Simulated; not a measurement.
# Mg3ZnBr2N2, from a guessed structure to a relaxed one, part 2 of 2

Starting from a made-up structure for Mg3ZnBr2N2, the aim is the relaxed cell, its shortest contacts and, where a second run follows, its electronic structure.

DFT, PBE, plane-wave PAW, files of the set soft_1, scalar-relativistic, no spin, cell and ions relaxed at zero pressure; PAW set soft_1 (the session's first sound run).

So far: Set-up; Relaxation of the guess.

**3. Electronic structure of the relaxed cell**

With the geometry fixed, one more self-consistent run, with a narrower smearing and the mesh shown in its input, gives the bands, and its pressure, and its forces where symmetry allows any, show how far the geometry depends on these settings.

This step: DFT, PBE, plane-wave PAW, files of the set soft_1, scalar-relativistic, no spin, bands and density of states at the relaxed cell; PAW set soft_1.

Contents of input.yaml:

```yaml
crystal:
  lattice:
    - [5.5251312524, 0.0, 0.2653458393]
    - [0.0, 3.3854589036, 0.0]
    - [-1.4449411002, 0.0, 9.0738802308]
  atoms:
    - { symbol: Br, position: [0.5379487523, 0.5, 1.1779421867] }
    - { symbol: Br, position: [-0.043526754, 0.0, 0.8313987499] }
    - { symbol: Zn, position: [0.3364019307, 0.5, 0.4093851656] }
    - { symbol: Mg, position: [0.1722840848, 0.0, 0.5968530413] }
    - { symbol: Mg, position: [0.7196763329, 0.5, 0.6252841033] }
    - { symbol: Mg, position: [0.7871007589, 0.0, 0.3762343599] }
    - { symbol: "N", position: [1.001125177, 0.5, 0.4792833481] }
    - { symbol: "N", position: [0.5152897173, 0.0, 0.5279190451] }
kpoints:
  mp_grid: { grid: [6, 10, 4] }
  band_path:
    path:
      - [[0.0, 0.0, 0.0], [0.0, 0.0, 0.5], [-0.47266599, 0.0, 0.58613382], [-0.5, 0.0, 0.5], [-0.5, 0.5, 0.5], [-0.52733401, 0.5, 0.41386618], [-0.5, 0.5, 0.0], [-0.5, 0.0, 0.0], [-0.52733401, 0.0, 0.41386618]]
      - [[-0.47266599, 0.5, 0.58613382], [0.0, 0.5, 0.5], [0.0, 0.5, 0.0]]
      - [[0.0, 0.0, 0.5], [0.0, 0.5, 0.5]]
    npoints: 7
scf:
  occupations: { method: fermi_dirac, width: 0.03 }
  n_extra_bands: 12
hamiltonian:
  xc: pbe
  pseudopotentials: { kind: paw, paw: { folder: soft_1 } }
output:
  forces: true
  stress: true
  write_bands: true
  dos: { projected: true }
  write_density: true
  write_potential: true
  elf: true
  volumetric_format: npy
```

Started as:

```sh
$ dft run input.yaml --threads 4 --pin off --max-ram 10240MiB --backend cpu --events-out ev --progress --plain --runs-dir out
```

Numbers of over 12 decimals in the logs are rounded to 6 here.

The log of the run:

```text
[...]
Crystal: 8 atoms, lattice volume = 171.026 Å³
Basis set: ecut = 420 eV, 3351 PW (Γ), exchange–correlation on 80×48×128 points (8 copies of the dense FFT grid, shifted against one another)
Bands: 45, of which v1, the nominal top of the filled ones, is band 33 counted from 1 (32 counted from 0)
Symmetry: 2 space group operations
[...]
k-points: 84 of 240 (time reversal used)
[...]
SCF iter   1: F=—  HF=-15440.157203 eV  |F-HF|=—  |Δ(HF+E_count)|=         —  Δρ=8.91e-2  dr2=5.25e1  ethr=3.10e-3  ⟨swp⟩=9.3  Hψ=21105  notcnv=0  defer=61
[...]
SCF iter  12: F=-15431.026398 eV  HF=-15431.026398 eV  |F-HF|=1.20e-9  |Δ(HF+E_count)|=   2.70e-7  Δρ=3.86e-6  dr2=3.75e-8  ethr=1.52e-10  ⟨swp⟩=20.0  Hψ=33795  notcnv=0
SCF 1 converged in 12 iterations: F = -15431.026398 eV  dr2 = 3.75e-8
[...]
NSCF: frozen V_eff on 80 k-points
SCF converged after 12 iterations
Free energy (F): -15431.026398 eV
[...]
Internal energy: -15431.026398 eV  (E = F + TS)
E sigma→0 (E₀):  -15431.026398 eV
Fermi energy:    4.680000 eV
[...]
--- Forces (eV/Å), atoms counted from 1 ---
  atom   1  Br     0.00098544    -0.00000000    -0.00028640
  atom   2  Br    -0.00040983     0.00000000     0.00083025
  atom   3  Zn     0.00311956     0.00000000     0.00029374
  atom   4  Mg    -0.00206182    -0.00000000     0.00071461
  atom   5  Mg     0.00044991    -0.00000000     0.00050291
  atom   6  Mg    -0.00045349     0.00000000    -0.00169907
  atom   7  N     -0.00127336    -0.00000000     0.00180628
  atom   8  N     -0.00035447    -0.00000000    -0.00248475
  max |Σ_I F_I| component: 3.22e-4 eV/Å
--- Stress (GPa, compression-positive) ---
       -0.001639       0.000000       0.004022
        0.000000      -0.007417      -0.000000
        0.004022      -0.000000       0.019032
  P = ⅓ Tr σ = 0.0033 GPa (0.033 kbar)
--- Band table (eV; the first three rows and the last of 84) ---
  k-point 0: bands = [... 29 lower, 3.0828, 3.1951, 3.7752, 3.8186, 5.4936, 6.8805, 8.2645, 9.1252, ... 8 higher]
  k-point 1: bands = [... 29 lower, 3.0547, 3.2199, 3.7746, 3.8087, 5.7509, 6.9291, 8.1362, 8.9299, ... 8 higher]
  k-point 2: bands = [... 29 lower, 3.0329, 3.2383, 3.7739, 3.8009, 6.0626, 6.9144, 8.0923, 8.5996, ... 8 higher]
  k-point 83: bands = [... 29 lower, 2.6313, 2.6826, 2.9965, 3.0985, 7.1932, 7.4970, 8.2941, 8.9238, ... 8 higher]
```

Elapsed: 12 s, on 4 threads of AMD EPYC 9B45 (Zen 5), shared host; peak memory 0.93 GiB.

The column dr2 measures how far the density is from self-consistency, as an energy; F and HF (Harris–Foulkes) agree once it is small.

This step gave:

```yaml
free_energy: -15431.0264 eV
fermi_energy: 4.680 eV
pressure: 0.003325 GPa
gap_on_the_k_mesh: 1.675 eV
```

From bands.tsv. Electronic bands along the path, in eV, zero at the valence top; v1 is the highest filled band, c1 the lowest empty one:

```csv
point,v4,v3,v2,v1,c1,c2,c3,c4
Γ,-0.74,-0.62,-0.04,0.00,1.68,3.06,4.45,5.31
Y,-0.79,-0.58,-0.04,-0.02,2.24,3.10,4.27,4.78
H,-0.90,-0.86,-0.60,-0.37,3.21,3.98,4.65,5.32
C,-0.90,-0.86,-0.60,-0.38,3.23,3.98,4.62,5.36
E,-1.19,-1.14,-0.82,-0.72,3.37,3.68,4.48,5.11
M1,-1.19,-1.14,-0.82,-0.72,3.40,3.70,4.47,5.09
A,-1.15,-1.10,-0.82,-0.71,3.65,3.93,4.30,4.96
X,-0.94,-0.87,-0.60,-0.38,3.30,3.93,4.43,5.39
H1,-0.90,-0.86,-0.60,-0.37,3.21,3.98,4.65,5.32
jump to M,-1.19,-1.14,-0.82,-0.72,3.40,3.70,4.47,5.09
D,-1.92,-1.71,-1.04,-0.94,4.21,4.53,4.66,5.23
Z,-1.90,-1.71,-1.09,-1.00,4.25,4.78,4.86,5.47
jump to Y,-0.79,-0.58,-0.04,-0.02,2.24,3.10,4.27,4.78
D,-1.92,-1.71,-1.04,-0.94,4.21,4.53,4.66,5.23
```

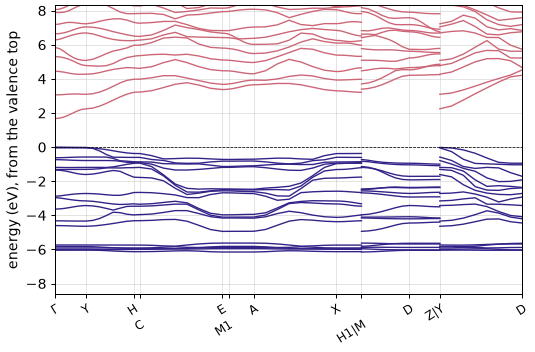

Electronic bands along the path; lines of filled and empty bands in two colours.

Counts of states for the cell as run, both spins, by energy window (eV from the valence-band top):

| from | to | total |
| --- | --- | --- |
| -8 | -7 | 0.00 |
| -7 | -6 | 2.32 |
| -6 | -5 | 7.68 |
| -5 | -4 | 2.94 |
| -4 | -3 | 5.33 |
| -3 | -2 | 5.58 |
| -2 | -1 | 5.57 |
| -1 | 0 | 4.57 |
| 0 | 1 | 0.00 |
| 1 | 2 | 0.01 |
| 2 | 3 | 0.47 |
| 3 | 4 | 2.55 |
| 4 | 5 | 2.53 |
| 5 | 6 | 3.81 |

Below -8 eV lie 32.0 more states.

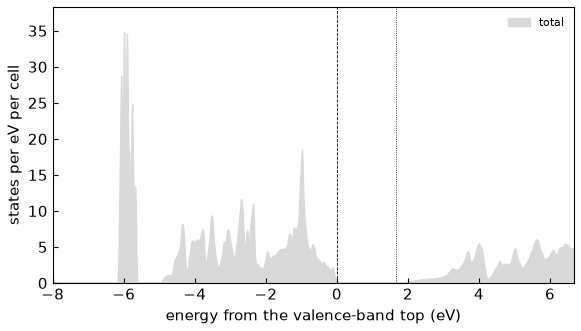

Total density of states, smoothed over about 0.04 eV. The dotted line marks the lowest empty level found on the path.

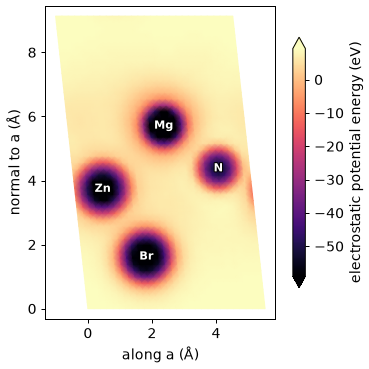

Electrostatic potential energy in the ac plane at fractional y = 0.500, with atoms of Br and Zn and Mg and N within 0.2 Å of it. With pseudopotentials it is smooth inside the atoms' cores, unlike the true potential. The map starts off the cell's origin, so that atoms lie inside it.

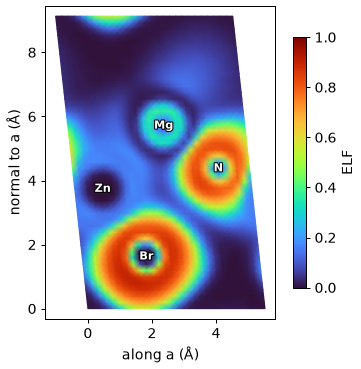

ELF in the ac plane at fractional y = 0.500, with atoms of Br and Zn and Mg and N within 0.2 Å of it. It is the smooth field of the valence electrons, not physical close to the nuclei. The map starts off the cell's origin, so that atoms lie inside it.

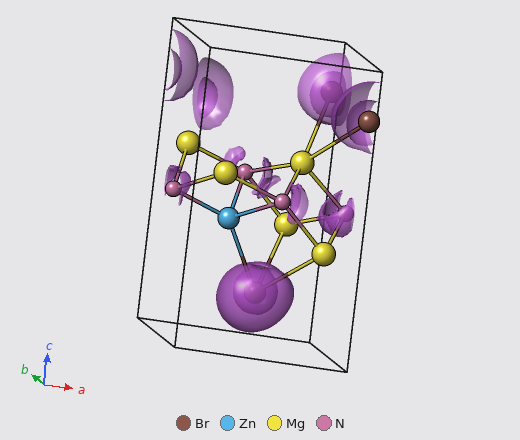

Surface of ELF = 0.83.

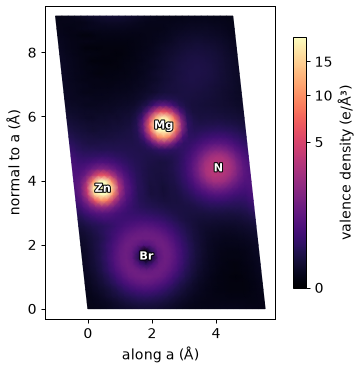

Valence density in the ac plane at fractional y = 0.500, with atoms of Br and Zn and Mg and N within 0.2 Å of it. It is the smooth field of the valence electrons, not physical close to the nuclei. The map starts off the cell's origin, so that atoms lie inside it. The colour scale is stretched toward low values.

**4. Summary of results**

* space group, relaxed: Pm
* conventional cell: a = 5.531, b = 3.385, c = 9.188 Å; α = 90.0°, β = 96.3°, γ = 90.0°
* volume per atom: 21.38 Å³ (guess 17.15)

What this shows: Mg3ZnBr2N2 relaxes to Pm with a = 5.531, b = 3.385 and c = 9.188 Å. The guessed volume was 20 % too small. The space group Pm was held in the relaxation, so the end point is a stationary structure within it and may be a saddle against distortions or other arrangements. It has a direct Kohn–Sham gap of 1.68 eV, which semilocal functionals understate. On the 6×10×4 mesh with the narrower smearing (relaxed on 5×8×4) the largest force component is 0.003 eV/Å and the largest stress component is 0.019 GPa, within the relaxation's thresholds of 0.015 eV/Å and 0.05 GPa. The cutoff wasn't tested. A vector of the cell changed its length by 33 %, so the starting arrangement is largely lost and the mesh was laid for another shape. No dispersion term is used, so weakly bound directions may come out too long. Nothing here tests whether the compound is stable against decomposition.

[Logs are printed without paths, hosts, clocks, repeated set-up lines and the standing remarks that a program may print on its own settings, such as how far it seeks lower states.]

[Hosts, paths, dates, database ids (printed as entryN), source tags and the programs' standing remarks are cut or masked in the printed files.]
